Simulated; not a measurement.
# ScGaSe: what a guessed cell relaxes into

Aim: relax a trial structure of ScGaSe and see where it ends.

Method: DFT PBE, scalar-relativistic, plane waves, PAW.

1 further run of the same task is left out (it didn't finish). Runs told in other sessions of the task aren't counted.

**1. The starting structure**

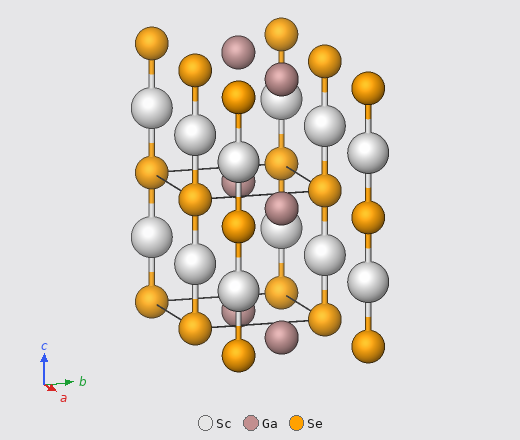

The starting structure, seen slightly off an axis (scandium white, gallium pink, selenium orange). 2×1×2 cells are drawn. Atoms on the faces are drawn again on the opposite ones.

As a file:

```cif
data_structure
_symmetry_space_group_name_H-M 'P4/mmm'
_symmetry_Int_Tables_number 123
_cell_length_a 4.3120
_cell_length_b 4.3120
_cell_length_c 4.1619
_cell_angle_alpha 90.000
_cell_angle_beta 90.000
_cell_angle_gamma 90.000
_cell_volume 77.38
loop_
_atom_site_label
_atom_site_type_symbol
_atom_site_symmetry_multiplicity
_atom_site_Wyckoff_symbol
_atom_site_fract_x
_atom_site_fract_y
_atom_site_fract_z
_atom_site_occupancy
Sc1 Sc 1 b 0.00000 0.00000 0.50000 1
Ga1 Ga 1 c 0.50000 0.50000 0.00000 1
Se1 Se 1 a 0.00000 0.00000 0.00000 1
```

The cell is invented: random cell by space group and Wyckoff sites (P4/mmm, No. 123). Lengths come from tabulated atomic sizes and are only a guess.

**2. A first look at the guess**

Contents of input.yaml:

```yaml
crystal:
  lattice:
    - [4.31202302, 0.0, 0.0]
    - [0.0, 4.31202302, 0.0]
    - [0.0, 0.0, 4.16191324]
  atoms:
    - { symbol: Sc, position: [0.0, 0.0, 0.5] }
    - { symbol: Ga, position: [0.5, 0.5, 0.0] }
    - { symbol: Se, position: [0.0, 0.0, 0.0] }
basis:
  ecutwfc: 420
kpoints:
  mp_grid: { grid: [4, 4, 4] }
hamiltonian:
  xc: pbe
scf:
  occupations: { method: gaussian, width: 0.1 }
  lower_state_search: "off"
output:
  forces: true
  stress: true
  eigenvalues: true
```

Launch:

```
dft run input.yaml --threads 1 --pin off --max-ram 2560MiB --backend cpu --events-out ev --progress --plain --runs-dir out
```

The log of the run, shortened:

```text
Warning: RAYON_NUM_THREADS=1 ignored (pool sized by the plan → 1); use --threads N
[...]
Pseudopotentials: kind: paw
Pseudopotential: Sc, paw, valence charge 11, recommended cutoff 420 eV (normal), Sc.paw
Pseudopotential: Ga, paw, valence charge 13, recommended cutoff 420 eV (normal), Ga.paw
Pseudopotential: Se, paw, valence charge 16, recommended cutoff 420 eV (normal), Se.paw
Functional definition: PBE
[...]
Crystal: 3 atoms, lattice volume = 77.385 Å³
Basis set: ecut = 420 eV, 1517 PW (Γ), exchange–correlation on 60×60×60 points (8 copies of the dense FFT grid, shifted against one another)
Bands: 24, of which v1, the nominal top of the filled ones, is band 20 counted from 1 (19 counted from 0)
[...]
SCF converged after 9 iterations
Free energy (F): -11385.251560 eV
[...]
E sigma→0 (E₀):  -11385.245130 eV
Entropy (-TS):   -0.012859 eV (-4.286 meV/atom)
Fermi energy:    7.928430 eV
[...]
--- Forces (eV/Å), atoms counted from 1 ---
  atom   1  Sc     0.00000000     0.00000000     0.00000000
  atom   2  Ga     0.00000000    -0.00000000     0.00000000
  atom   3  Se    -0.00000000     0.00000000     0.00000000
[...]
--- Stress (GPa, compression-positive) ---
       -2.291870       0.000000       0.000000
        0.000000      -2.291870       0.000000
        0.000000       0.000000      83.116643
  P = ⅓ Tr σ = 26.1776 GPa (261.776 kbar)
--- Band table (eV; the first three rows and the last of 18) ---
[... band rows left out ...]
[...]
```

Wall time 6.6 s (1 thread of Intel Xeon at 2.50GHz (Skylake/Cascade Lake), shared host); peak memory 0.4 GiB.

The probe gives pressure 26.2 GPa, largest force 0.00 eV/Å, gap on this mesh none (metal). A guess like this is first relaxed loosely on the coarse mesh.

**3. Coarse relaxation**

input.yaml, as its differences from that of step 2:

```diff
@@ -22 +22,6 @@
   eigenvalues: true
+relax:
+  adjacent_minimum: "off"
+  f_tol: 0.04
+  max_steps: 70
+  cell: { stress_tol: 0.4 }
```

Launch:

```
dft run input.yaml --threads 1 --pin off --max-ram 2560MiB --backend cpu --events-out ev --progress --plain --runs-dir out
```

The log of the run:

```text
Warning: RAYON_NUM_THREADS=1 ignored (pool sized by the plan → 1); use --threads N
Engine: dft, x86_64-unknown-linux-gnu
[... 5 set-up lines as earlier in the session ...]
  parameter kappa = 0.804
  parameter beta = 0.06672455060314922
  exchange = pbe_x(kappa = kappa, mu = beta*pi^2/3)
  correlation = pbe_c(beta = beta)
Crystal: 3 atoms, lattice volume = 77.385 Å³
Basis set: ecut = 420 eV, 1517 PW (Γ), exchange–correlation on 60×60×60 points (8 copies of the dense FFT grid, shifted against one another)
Bands: 24, of which v1, the nominal top of the filled ones, is band 20 counted from 1 (19 counted from 0)
Symmetry: 16 space group operations
Space group: P4/mmm (ITA 123), of the structure as read, at distance tolerance 4.3e-5 Å
k-points: 18 of 64
Non-local potential: Sc, projectors of the file, l = 0: 3, l = 1: 2, l = 2: 3, l = 3: 1
Non-local potential: Ga, projectors of the file, l = 0: 2, l = 1: 2, l = 2: 3, l = 3: 1
Non-local potential: Se, projectors of the file, l = 0: 2, l = 1: 2, l = 2: 3, l = 3: 1
PAW form: soft (Blöchl's): semilocal exchange-correlation on the pseudo side does not see the compensation charge
PAW one-centre angular grid: Sc, 590 points (default); XC on 64 Gauss nodes
PAW one-centre angular grid: Ga, 590 points (default); XC on 64 Gauss nodes
PAW one-centre angular grid: Se, 590 points (default); XC on 64 Gauss nodes
Initial density: superposition of atomic densities (neutral atoms: chi_scale 0, normalization atom), corrected by the library's trained network
Initial wavefunctions: pseudopotential atomic-orbital guess
Functional: x = pbe(κ = 0.804, μ = 0.2195149727645171), c = pbe(β = 0.06672455060314922)
SCF iter   1: F=—  HF=-11385.284956 eV  |F-HF|=—  |Δ(HF+E_count)|=         —  Δρ=9.84e-3  dr2=1.26e-1  ethr=1.77e-3  ⟨swp⟩=5.0  Hψ=1623  notcnv=0
preconditioner: auto → Kerker (q_TF=auto, 2.444 Å⁻¹)  [metal: Δε(μ)=0.075 eV  Ē_g=11.104 eV  σ=0.100 eV  W_gap=0.40  n_scr=18 (ndim 8)  ℏωp=19.8 eV  f_vac=0.000  D(μ)=2.78/eV (n_scr^D=18)]
SCF iter   2: F=—  HF=-11385.259440 eV  |F-HF|=—  |Δ(HF+E_count)|=   2.55e-2  Δρ=5.14e-3  dr2=2.33e-2  ethr=3.15e-4  ⟨swp⟩=2.0  Hψ=656  notcnv=0
SCF iter   3: F=—  HF=-11385.252452 eV  |F-HF|=—  |Δ(HF+E_count)|=   6.99e-3  Δρ=1.68e-3  dr2=3.97e-3  ethr=5.82e-5  ⟨swp⟩=2.6  Hψ=811  notcnv=0
SCF iter   4: F=—  HF=-11385.251723 eV  |F-HF|=—  |Δ(HF+E_count)|=   7.29e-4  Δρ=5.85e-4  dr2=3.82e-4  ethr=9.92e-6  ⟨swp⟩=2.1  Hψ=641  notcnv=0
SCF iter   5: F=—  HF=-11385.251654 eV  |F-HF|=—  |Δ(HF+E_count)|=   6.87e-5  Δρ=3.41e-4  dr2=1.31e-4  ethr=9.55e-7  ⟨swp⟩=2.6  Hψ=776  notcnv=0
SCF iter   6: F=—  HF=-11385.251650 eV  |F-HF|=—  |Δ(HF+E_count)|=   4.42e-6  Δρ=1.14e-4  dr2=2.09e-5  ethr=3.28e-7  ⟨swp⟩=2.0  Hψ=625  notcnv=0
SCF iter   7: F=—  HF=-11385.251559 eV  |F-HF|=—  |Δ(HF+E_count)|=   9.03e-5  Δρ=5.25e-5  dr2=4.33e-6  ethr=5.21e-8  ⟨swp⟩=2.0  Hψ=762  notcnv=0
SCF iter   8: F=—  HF=-11385.251560 eV  |F-HF|=—  |Δ(HF+E_count)|=   7.97e-8  Δρ=2.05e-5  dr2=6.39e-7  ethr=1.08e-8  ⟨swp⟩=2.0  Hψ=769  notcnv=0
SCF iter   9: F=-11385.251560 eV  HF=-11385.251560 eV  |F-HF|=7.10e-9  |Δ(HF+E_count)|=   9.94e-8  Δρ=5.18e-6  dr2=2.61e-8  ethr=2.50e-10  ⟨swp⟩=3.2  Hψ=1671  notcnv=0
the search or the solves at the SCF's close seem to have found levels that the self-consistency loop had missed (the run counts 1). By its estimate they hold under 1e-12 electrons; where the run keeps them, the occupations were computed again with them
SCF 1 converged in 9 iterations: F = -11385.251560 eV  dr2 = 2.61e-8
relax step   1: F+E_penalty+E_count = -11385.25155967 eV  Δ(F+E_penalty+E_count) = +0.000e0 eV  max|allowed force component| = 8.796e-29 eV/Å  Δτ_max = 0.0000 Å  P = +26.178 GPa  Ω = 77.385 Å³  (9 SCF iters, dr2 threshold 1.00e-7 eV, accepted)
Crystal: 3 atoms, lattice volume = 80.858 Å³
Basis set: ecut = 420 eV, 1575 PW (Γ), exchange–correlation on 60×60×60 points (8 copies of the dense FFT grid, shifted against one another)
Initial density: handed on by an earlier stage of this run
Initial wavefunctions: those handed on with the density
iter 1 solved again at ethr=4.60e-4 eV; its pass at ethr=3.10e-3 eV (dr2=1.84e-1 eV) is discarded
SCF iter   1: F=—  HF=-11386.864013 eV  |F-HF|=—  |Δ(HF+E_count)|=         —  Δρ=1.04e-2  dr2=1.86e-1  ethr=4.60e-4  ⟨swp⟩=1.0  Hψ=2339  notcnv=0
preconditioner: auto → Resta (q_TF=auto, 2.426 Å⁻¹)  ε∞=4.1  [insulator: Δε(μ)=0.125 eV  Ē_g=10.917 eV  σ=0.100 eV  W_gap=0.55  n_scr=18 (ndim 8)  ℏωp=19.4 eV  f_vac=0.000  D(μ)=2.47/eV (n_scr^D=18)  ε∞_Penn≈4.1]
SCF iter   2: F=—  HF=-11386.826986 eV  |F-HF|=—  |Δ(HF+E_count)|=   3.70e-2  Δρ=3.76e-3  dr2=1.13e-2  ethr=4.60e-4  ⟨swp⟩=2.2  Hψ=583  notcnv=0
preconditioner: auto → Kerker (q_TF=auto, 2.426 Å⁻¹)  [metal: Δε(μ)=0.069 eV  Ē_g=10.656 eV  σ=0.100 eV  W_gap=0.35  n_scr=18 (ndim 8)  ℏωp=19.4 eV  f_vac=0.000  D(μ)=2.78/eV (n_scr^D=18)]
SCF iter   3: F=—  HF=-11386.824361 eV  |F-HF|=—  |Δ(HF+E_count)|=   2.63e-3  Δρ=1.78e-3  dr2=3.05e-3  ethr=2.82e-5  ⟨swp⟩=2.0  Hψ=802  notcnv=0
SCF iter   4: F=—  HF=-11386.823635 eV  |F-HF|=—  |Δ(HF+E_count)|=   7.26e-4  Δρ=7.13e-4  dr2=4.34e-4  ethr=7.62e-6  ⟨swp⟩=2.0  Hψ=625  notcnv=0
SCF iter   5: F=—  HF=-11386.823403 eV  |F-HF|=—  |Δ(HF+E_count)|=   2.31e-4  Δρ=2.17e-4  dr2=3.99e-5  ethr=1.08e-6  ⟨swp⟩=2.0  Hψ=643  notcnv=0
SCF iter   6: F=—  HF=-11386.823334 eV  |F-HF|=—  |Δ(HF+E_count)|=   6.89e-5  Δρ=5.08e-5  dr2=2.72e-6  ethr=9.99e-8  ⟨swp⟩=2.0  Hψ=639  notcnv=0
SCF iter   7: F=—  HF=-11386.823335 eV  |F-HF|=—  |Δ(HF+E_count)|=   1.09e-6  Δρ=2.03e-5  dr2=6.91e-7  ethr=7.50e-10  ⟨swp⟩=6.0  Hψ=1936  notcnv=0
SCF iter   8: F=-11386.823335 eV  HF=-11386.823335 eV  |F-HF|=2.53e-8  |Δ(HF+E_count)|=   2.23e-7  Δρ=6.94e-6  dr2=6.84e-8  ethr=7.50e-10  ⟨swp⟩=4.6  Hψ=1665  notcnv=0
SCF 2 converged in 8 iterations: F = -11386.823335 eV  dr2 = 6.84e-8
relax step   2: F+E_penalty+E_count = -11386.82333546 eV  Δ(F+E_penalty+E_count) = -1.572e0 eV  max|allowed force component| = 5.233e-29 eV/Å  Δτ_max = 0.0000 Å  P = +15.677 GPa  Ω = 80.858 Å³  energy of the carried Pulay correction = -6.657e-4 eV  (8 SCF iters, dr2 threshold 3.00e-7 eV, accepted)
Crystal: 3 atoms, lattice volume = 83.668 Å³
Basis set: ecut = 420 eV, 1655 PW (Γ), exchange–correlation on 60×60×60 points (8 copies of the dense FFT grid, shifted against one another)
iter 1 solved again at ethr=2.70e-4 eV; its pass at ethr=3.10e-3 eV (dr2=1.08e-1 eV) is discarded
SCF iter   1: F=—  HF=-11387.795359 eV  |F-HF|=—  |Δ(HF+E_count)|=         —  Δρ=7.89e-3  dr2=1.10e-1  ethr=2.70e-4  ⟨swp⟩=1.0  Hψ=2552  notcnv=0
preconditioner: auto → Kerker (q_TF=auto, 2.413 Å⁻¹)  [metal: Δε(μ)=0.100 eV  Ē_g=10.639 eV  σ=0.100 eV  W_gap=0.42  n_scr=18 (ndim 8)  ℏωp=19.0 eV  f_vac=0.000  D(μ)=1.92/eV (n_scr^D=14)]
SCF iter   2: F=—  HF=-11387.774779 eV  |F-HF|=—  |Δ(HF+E_count)|=   2.06e-2  Δρ=3.25e-3  dr2=1.57e-2  ethr=2.70e-4  ⟨swp⟩=2.0  Hψ=541  notcnv=0
SCF iter   3: F=—  HF=-11387.770868 eV  |F-HF|=—  |Δ(HF+E_count)|=   3.91e-3  Δρ=1.35e-3  dr2=2.53e-3  ethr=3.92e-5  ⟨swp⟩=2.1  Hψ=534  notcnv=0
SCF iter   4: F=—  HF=-11387.770201 eV  |F-HF|=—  |Δ(HF+E_count)|=   6.67e-4  Δρ=4.67e-4  dr2=1.57e-4  ethr=6.32e-6  ⟨swp⟩=2.0  Hψ=648  notcnv=0
SCF iter   5: F=—  HF=-11387.770041 eV  |F-HF|=—  |Δ(HF+E_count)|=   1.60e-4  Δρ=2.33e-4  dr2=4.10e-5  ethr=3.93e-7  ⟨swp⟩=2.0  Hψ=699  notcnv=0
SCF iter   6: F=—  HF=-11387.770066 eV  |F-HF|=—  |Δ(HF+E_count)|=   2.45e-5  Δρ=8.64e-5  dr2=7.20e-6  ethr=1.02e-7  ⟨swp⟩=2.0  Hψ=739  notcnv=0
SCF iter   7: F=—  HF=-11387.770066 eV  |F-HF|=—  |Δ(HF+E_count)|=   3.55e-8  Δρ=2.97e-5  dr2=1.31e-6  ethr=1.80e-8  ⟨swp⟩=2.0  Hψ=783  notcnv=0
SCF iter   8: F=-11387.770066 eV  HF=-11387.770066 eV  |F-HF|=2.57e-8  |Δ(HF+E_count)|=   2.38e-8  Δρ=1.25e-5  dr2=2.23e-7  ethr=7.50e-10  ⟨swp⟩=5.8  Hψ=1983  notcnv=0
SCF 3 converged in 8 iterations: F = -11387.770066 eV  dr2 = 2.23e-7
relax step   3: F+E_penalty+E_count = -11387.77006558 eV  Δ(F+E_penalty+E_count) = -9.467e-1 eV  max|allowed force component| = 1.459e-29 eV/Å  Δτ_max = 0.0000 Å  P = +8.189 GPa  Ω = 83.668 Å³  energy of the carried Pulay correction = -1.205e-3 eV  (8 SCF iters, dr2 threshold 3.00e-7 eV, accepted)
[... from here on, the SCF cycles and remarks between the steps are left out ...]
relax step   4: F+E_penalty+E_count = -11388.27833698 eV  Δ(F+E_penalty+E_count) = -5.083e-1 eV  max|allowed force component| = 6.114e-30 eV/Å  Δτ_max = 0.0000 Å  P = +2.853 GPa  Ω = 85.018 Å³  energy of the carried Pulay correction = -1.508e-3 eV  (8 SCF iters, dr2 threshold 3.00e-7 eV, accepted)
relax step   5: F+E_penalty+E_count = -11388.55627395 eV  Δ(F+E_penalty+E_count) = -2.779e-1 eV  max|allowed force component| = 6.574e-32 eV/Å  Δτ_max = 0.0000 Å  P = +0.571 GPa  Ω = 79.550 Å³  energy of the carried Pulay correction = -7.139e-4 eV  (9 SCF iters, dr2 threshold 3.00e-7 eV, accepted)
relax step   6: F+E_penalty+E_count = -11388.55847277 eV  Δ(F+E_penalty+E_count) = -2.199e-3 eV  max|allowed force component| = 1.053e-29 eV/Å  Δτ_max = 0.0000 Å  P = +2.038 GPa  Ω = 72.909 Å³  energy of the carried Pulay correction = +3.913e-4 eV  (9 SCF iters, dr2 threshold 3.00e-7 eV, accepted)
relax step   7: F+E_penalty+E_count = -11388.59885321 eV  Δ(F+E_penalty+E_count) = -4.038e-2 eV  max|allowed force component| = 2.120e-30 eV/Å  Δτ_max = 0.0000 Å  P = +0.218 GPa  Ω = 77.473 Å³  energy of the carried Pulay correction = -4.025e-4 eV  (9 SCF iters, dr2 threshold 3.00e-7 eV, accepted)
relax step   8: F+E_penalty+E_count = -11388.59937338 eV  Δ(F+E_penalty+E_count) = -5.202e-4 eV  max|allowed force component| = 2.866e-29 eV/Å  Δτ_max = 0.0000 Å  P = +0.125 GPa  Ω = 77.450 Å³  energy of the carried Pulay correction = -4.026e-4 eV  (4 SCF iters, dr2 threshold 3.00e-7 eV, accepted)
relax step   9: F+E_penalty+E_count = -11388.61722639 eV  Δ(F+E_penalty+E_count) = -1.785e-2 eV  max|allowed force component| = 4.746e-29 eV/Å  Δτ_max = 0.0000 Å  P = +0.505 GPa  Ω = 77.450 Å³  stress off target by 1.42e0 GPa  SCF on the basis re-selected at this cell (its energy is not comparable with the rows above)  (9 SCF iters)
relax step  10: F+E_penalty+E_count = -11388.61935043 eV  Δ(F+E_penalty+E_count) = -2.124e-3 eV  max|allowed force component| = 1.841e-30 eV/Å  Δτ_max = 0.0000 Å  P = +0.039 GPa  Ω = 77.992 Å³  energy of the carried Pulay correction = -7.600e-5 eV  (6 SCF iters, dr2 threshold 3.00e-7 eV, accepted)
iter 1 solved again at ethr=6.53e-8 eV; its pass at ethr=3.10e-3 eV (dr2=2.61e-5 eV) is discarded
SCF iter   1: F=—  HF=-11388.619361 eV  |F-HF|=—  |Δ(HF+E_count)|=         —  Δρ=1.45e-4  dr2=3.98e-7  ethr=6.53e-8  ⟨swp⟩=3.1  Hψ=2670  notcnv=0
preconditioner: auto → Kerker (q_TF=auto, 2.441 Å⁻¹)  [metal: Δε(μ)=0.022 eV  Ē_g=10.492 eV  σ=0.100 eV  W_gap=0.12  n_scr=18 (ndim 8)  ℏωp=19.7 eV  f_vac=0.000  D(μ)=3.42/eV (n_scr^D=28)]
SCF iter   2: F=—  HF=-11388.619386 eV  |F-HF|=—  |Δ(HF+E_count)|=   2.46e-5  Δρ=7.38e-5  dr2=1.28e-7  ethr=9.95e-10  ⟨swp⟩=2.0  Hψ=729  notcnv=0
SCF iter   3: F=—  HF=-11388.619427 eV  |F-HF|=—  |Δ(HF+E_count)|=   4.10e-5  Δρ=8.61e-6  dr2=1.38e-8  ethr=3.21e-10  ⟨swp⟩=2.4  Hψ=721  notcnv=0
SCF iter   4: F=—  HF=-11388.619427 eV  |F-HF|=—  |Δ(HF+E_count)|=   4.27e-7  Δρ=2.71e-6  dr2=4.02e-9  ethr=3.46e-11  ⟨swp⟩=2.0  Hψ=758  notcnv=0
SCF iter   5: F=-11388.619427 eV  HF=-11388.619427 eV  |F-HF|=5.11e-10  |Δ(HF+E_count)|=   3.27e-8  Δρ=7.93e-7  dr2=9.21e-10  ethr=4.80e-12  ⟨swp⟩=4.0  Hψ=1534  notcnv=0
SCF 11 converged in 5 iterations: F = -11388.619427 eV  dr2 = 9.21e-10
relax step  11: F+E_penalty+E_count = -11388.61942715 eV  Δ(F+E_penalty+E_count) = -7.671e-5 eV  max|allowed force component| = 4.733e-30 eV/Å  Δτ_max = 0.0000 Å  P = +0.038 GPa  Ω = 77.992 Å³  stress off target by 1.23e-1 GPa  SCF on the basis re-selected at this cell (its energy is not comparable with the rows above)  (5 SCF iters)
basis re-selected at this cell: Δ(F+E_penalty+E_count) = -7.671e-5 eV, ΔP = -0.001 GPa vs the last step (what re-selecting the basis moved, of the pressure what is left beyond the Pulay correction that the steps carried, after the strain that the cell walked since its last selection, with what the two solves' SCF thresholds leave and, on support functions, any second-order correction that the steps lacked; it is no measure of the basis error at this ecutwfc). This SCF's stress stands 1.23e-1 GPa from its target on what of the cell is left free (relax.cell.stress_tol is 4.00e-1 GPa) and its largest allowed force component is 4.73e-30 eV/Å (relax.f_tol is 4.00e-2 eV/Å): within both
SCF converged after 5 iterations
Free energy (F): -11388.619427 eV
Harris-Foulkes:  -11388.619427 eV  (|F-HF|=5.11e-10)
Internal energy: -11388.602334 eV  (E = F + TS)
E sigma→0 (E₀):  -11388.610881 eV
Entropy (-TS):   -0.017093 eV (-5.698 meV/atom)
Fermi energy:    7.992334 eV
--- Per-component energies (eV) ---
  E_band       = -648.422588
  E_kinetic    = 493.243771
  E_local      = -5849.340714  (includes V_loc(G=0)·N_el)
  E_nonlocal   = -90.726978
  E_hartree    = 2692.298277
  E_xc         = -277.541238
  E_vxc        = -284.847156  (∫ρ·V_xc dr)
  E_paw        = -4851.481360  (= ΣΔE_a)
  E_vpaw       = -301.348993  (= ΣTr[D̂ρ^β])
  E_aug_tail   = -0.000650  (compensation charges beyond the density's cutoff)
  E_ewald      = -3505.053443
  E_smearing   = -0.017093  (= −TS)
  E_closure    = 0.000000  (closes the sum)
  Σ components = -11388.619427   (vs F -11388.619427, Δ=0.00e0)
--- Forces (eV/Å), atoms counted from 1 ---
  atom   1  Sc     0.00000000     0.00000000     0.00000000
  atom   2  Ga     0.00000000     0.00000000     0.00000000
  atom   3  Se    -0.00000000    -0.00000000     0.00000000
  max |Σ_I F_I| component: 3.16e-30 eV/Å
--- Stress (GPa, compression-positive) ---
       -0.004483       0.000000       0.000000
        0.000000      -0.004483       0.000000
        0.000000       0.000000       0.123326
  P = ⅓ Tr σ = 0.0381 GPa (0.381 kbar)
--- Band table (eV; the first three rows and the last of 18) ---
  k-point 0: bands = ["-42.6541", "-40.3428", "-40.3418", "-40.2833", "-40.2833", "-40.2755", "-21.3142", "-21.3142", "-21.1916", "-6.8987", "-6.6652", "-6.6629", "-6.6029", "-6.6029", "-6.1208", "3.4829", "3.8213", "4.7777", "4.7777", "7.5513", "7.9031", "8.8999", "8.8999", "9.4880"]
  k-point 1: bands = ["-42.6530", "-40.3428", "-40.3418", "-40.2833", "-40.2833", "-40.2771", "-21.3139", "-21.3139", "-21.1953", "-6.8566", "-6.6651", "-6.6629", "-6.6030", "-6.6030", "-6.0238", "2.8412", "3.7918", "4.6335", "4.6335", "6.9768", "7.9758", "9.4122", "9.4122", "9.4965"]
  k-point 2: bands = ["-42.6519", "-40.3428", "-40.3418", "-40.2833", "-40.2833", "-40.2787", "-21.3137", "-21.3137", "-21.1989", "-6.8215", "-6.6650", "-6.6628", "-6.6031", "-6.6031", "-5.9101", "2.1363", "4.1867", "4.5056", "4.5056", "6.1212", "8.0544", "9.5050", "10.0392", "10.0392"]
  k-point 17: bands = ["-42.6488", "-40.3430", "-40.3412", "-40.2834", "-40.2834", "-40.2785", "-21.3384", "-21.3384", "-21.1927", "-6.9380", "-6.6215", "-6.6119", "-6.6119", "-6.5923", "-4.9589", "2.4866", "2.4866", "3.2599", "3.4060", "6.9969", "9.4217", "9.4217", "9.6438", "9.6438"]
--- Relaxed structure (9 steps of the walk, 9 accepted, 2 SCFs on fresh bases) ---
  F+E_penalty+E_count = -11388.61942715 eV   max|allowed force component| = 4.733e-30 eV/Å   (the final SCF, on the basis selected at the relaxed cell)
  cell:  # Å, volume = 77.9921 Å³
    - [3.922816361924956, 2.7770563955316856e-33, 0.0]
    - [1.2180071910226691e-33, 3.9228163619249554, 0.0]
    - [0.0, 0.0, 5.068209610179505]
  atoms:
    - { symbol: Sc, position: [2.5908716763332635e-35, 2.675198588357579e-36, 0.5] }
    - { symbol: Ga, position: [0.5, 0.5, 0.0] }
    - { symbol: Se, position: [-2.0151224149258713e-35, -7.444030854560218e-36, 0.0] }
```

Wall time 63 s (1 thread of Intel Xeon at 2.50GHz (Skylake/Cascade Lake), shared host); peak memory 0.41 GiB.

Relaxation path:

```
step  energy from step 1 (eV/cell)  largest force component (eV/Å)  pressure (GPa)  volume (Å³)
   1                        0.0000                          0.0000           26.18        77.38
   2                       -1.5718                          0.0000           15.68        80.86
   3                       -2.5185                          0.0000            8.19        83.67
   4                       -3.0268                          0.0000            2.85        85.02
   5                       -3.3047                          0.0000            0.57        79.55
   6                       -3.3069                          0.0000            2.04        72.91
   7                       -3.3473                          0.0000            0.22        77.47
   8                       -3.3478                          0.0000            0.12        77.45
   9                       -3.3657                          0.0000            0.51        77.45
  10                       -3.3678                          0.0000            0.04        77.99
  11                       -3.3679                          0.0000            0.04        77.99
```

Step 1 is the start. Steps 9, 11 each repeat the geometry before them on a plane-wave basis chosen anew, so the energy can jump there without any move.

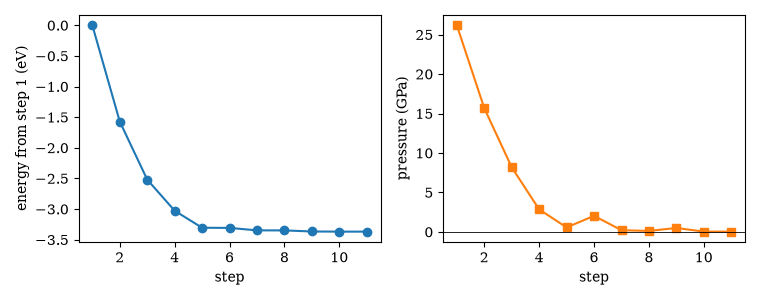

Energy and pressure along the relaxation.

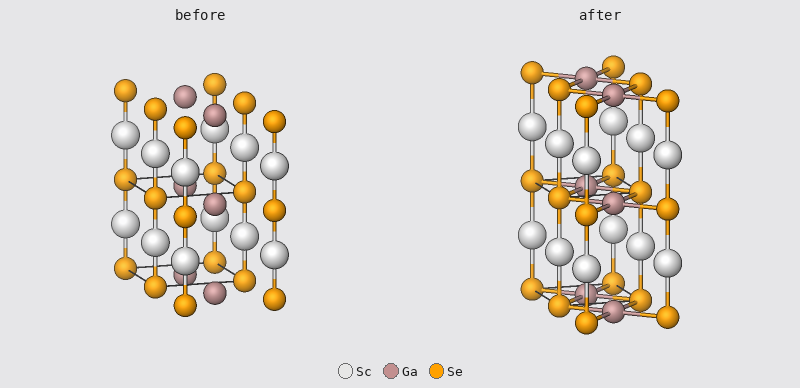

The structure before (left) and after (right) the relaxation, drawn at the same scale.

|  | before | after | change |
| --- | --- | --- | --- |
| a (Å) | 4.312 | 3.923 | -9.0 % |
| b (Å) | 4.312 | 3.923 | -9.0 % |
| c (Å) | 4.162 | 5.068 | +21.8 % |
| volume (Å³/atom) | 25.79 | 26.00 | +0.8 % |
| shortest distance (Å) | 2.081 | 2.534 | +21.8 % |
| space group (0.01 Å) | P4/mmm | P4/mmm | same |

Forces and stress were held to the start's 16 operations: a distortion of lower symmetry was not tested.

(Continued in part 2 of 2.)
